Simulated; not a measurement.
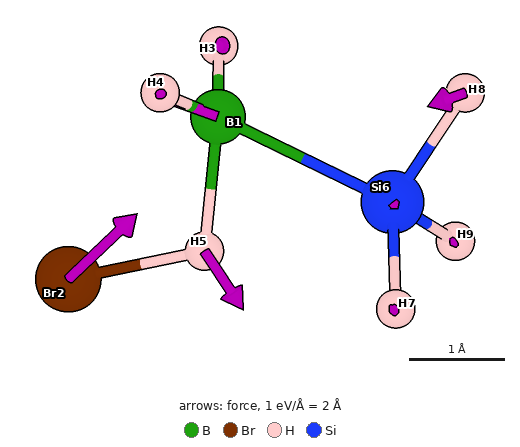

Starting geometry of BSiH6Br (started from a transition state, displaced along its imaginary mode) with the computed forces as purple arrows. Style: ball-and-stick. Shown at a tilt.

Method: RKS PBE0-D4/def2-TZVP.

The input:
```yaml
crystal:
  periodic: [false, false, false]
  atoms:
    - {symbol: B, position_ang: [-0.747062, -0.401311, -0.510638]}
    - {symbol: Br, position_ang: [0.047230, 0.763185, -2.590422]}
    - {symbol: H, position_ang: [-1.801612, 0.138630, -0.418176]}
    - {symbol: H, position_ang: [-0.660422, -1.521316, -0.903795]}
    - {symbol: H, position_ang: [0.332441, 0.405600, -1.064878]}
    - {symbol: Si, position_ang: [0.519537, 0.101364, 1.039662]}
    - {symbol: H, position_ang: [1.935837, -0.321002, 0.889565]}
    - {symbol: H, position_ang: [-0.091152, -0.704598, 2.150787]}
    - {symbol: H, position_ang: [0.465303, 1.539447, 1.407796]}
basis:
  gaussian: {orbitals: def2-TZVP}
hamiltonian: {xc: pbe0, dispersion: d4}
relax: {f_tol: 0.005, max_steps: 200}
```

Launched with:
```bash
dft run in.yaml --threads 3 --pin off --events-out ev --progress --plain --max-ram 6092MiB
```

### What follows when this structure is relaxed?

It isn't relaxed: the largest force vector, on Br2, is 0.56 eV/Å. The final displacements have little in common with the starting forces (cosine between the two patterns 0.12). Over 27 accepted moves (29 points after the start) the energy falls by 30.2 kcal/mol. Largest force component: 0.47 eV/Å at the start, 0.0021 eV/Å at the end. The line search rejected the trial steps at points 8, 20 of the run, counted from 0. The atom that moves furthest after the best rigid fit is H5 (1.42 Å). By element the largest moves are H 1.42 Å, Br 0.50 Å, B 0.44 Å, Si 0.13 Å. Some distances before and after: Br2–H5 1.593 → 2.651 Å, B1–Br2 2.512 → 1.975 Å, H5–Si6 2.135 → 1.635 Å, Br2–Si6 3.720 → 3.432 Å. New bonds form: B1–Br2 (2.51 → 1.97 Å). Bonds break: Br2–H5 (1.59 → 2.65 Å). Among the angles between lasting bonds that change: H4–B1–Si6 115.6° → 66.5°, H5–B1–Si6 72.3° → 47.6°, H3–B1–H5 115.8° → 96.0°.

Cost: the PBE0-D4/def2-TZVP run behind this (9 atoms in its input) took 52 s on 3 threads of Intel Xeon at 2.3 GHz. The host was shared, and the program was a development build.
